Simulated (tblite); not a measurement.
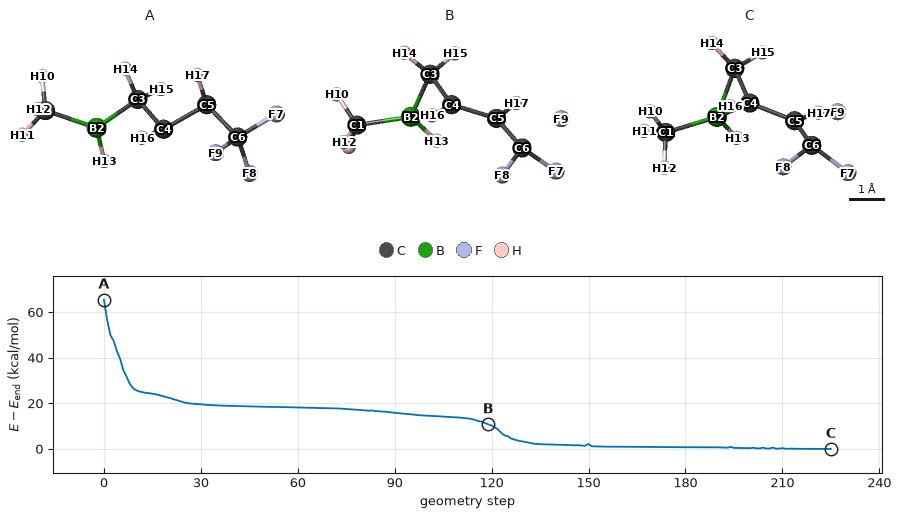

Frames of a relaxation of C5H8BF3 (charge −1, multiplicity 2), marked on the history of the run. Style: ball-and-stick. Shown at a tilt.

These are results of tblite, GFN2-xTB geometry optimisation, gas phase, not measurements. 

> What happens along the run?

After 225 geometry steps the energy has fallen by 65.5 kcal/mol. The largest move after the best rigid fit is that of F8, 2.45 Å. By element the largest moves are F 2.45 Å, H 2.26 Å, C 0.95 Å, B 0.70 Å. Among the contacts that change: B2–C4 2.548 → 1.762 Å, C6–F9 1.379 → 1.724 Å, C5–C6 1.533 → 1.386 Å, C4–C5 1.534 → 1.416 Å. Bond angles that change, for instance: B2–C3–C4 109.2° → 70.0°, C3–C4–C5 110.2° → 123.2°, C4–C5–C6 111.0° → 123.7°. Among other motions, torsion angles change about C1–B2 by about 70°. The run took 1.4 s on 1 thread of Arm Neoverse V2, with other jobs on the host. From step 0 to 119: F7 moves most (2.17 Å), energy −54.7 kcal/mol. From step 119 to 225: H10 moves most (1.54 Å), energy −10.8 kcal/mol.

```tsv
step	E − E(0), kcal/mol
0	0.00
1	-8.92
2	-15.57
3	-18.03
4	-22.54
5	-25.92
6	-30.92
7	-33.76
8	-36.93
9	-38.85
10	-39.77
21	-43.45
33	-46.27
44	-46.78
55	-47.13
67	-47.50
78	-48.23
89	-49.51
101	-50.98
112	-52.00
123	-58.48
134	-63.33
146	-63.92
157	-64.54
168	-64.69
180	-64.74
191	-64.83
202	-65.24
214	-65.44
225	-65.51
```
